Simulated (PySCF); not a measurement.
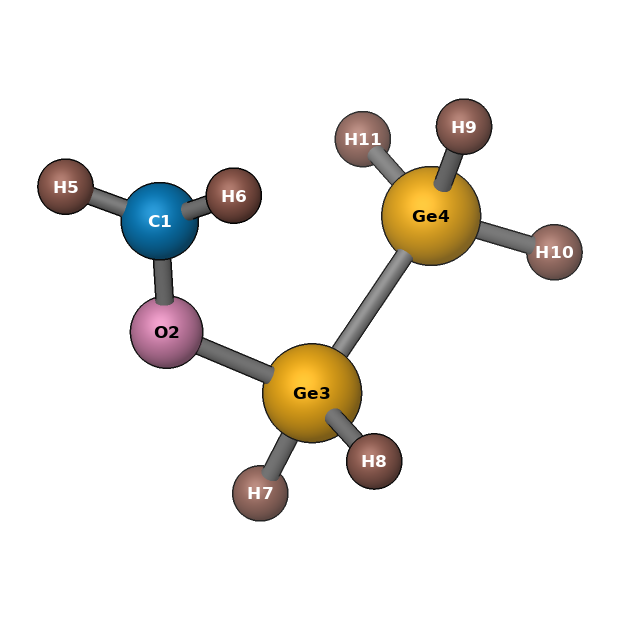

State: neutral, doublet. The geometry was computed by an optimisation with GFN2-xTB. No frequency run is at hand to confirm it as a minimum. Properties computed with UKS B3LYP, def2-TZVP-core on Ge, pcH-1 on C H O, non-relativistic (PySCF 2.14.0).

Give the isotropic hyperfine couplings (Fermi-contact term alone) of C1, O2, H5, H6, H7, H8, H9, H10, H11.

| atom | isotope | a_iso (MHz) |
| --- | --- | --- |
| C1 | 13C | 131.3 |
| O2 | 17O | −17.9 |
| H5 | 1H | −47.8 |
| H6 | 1H | −33.5 |
| H7 | 1H | 2.6 |
| H8 | 1H | 1.6 |
| H9 | 1H | 6.8 |
| H10 | 1H | −2.5 |
| H11 | 1H | 2.4 |

The geometry is semi-empirical. Around Ge such bond lengths and angles can be off by a tenth of an ångström or more and by several degrees, and values that hang on the shape move with them.

Cost: the PySCF run behind this (11 atoms in its input) needed 3.4 min (wall time) on one thread of Arm Neoverse V2, with a peak memory of 1.4 GiB. The host was shared, so the time is rough.
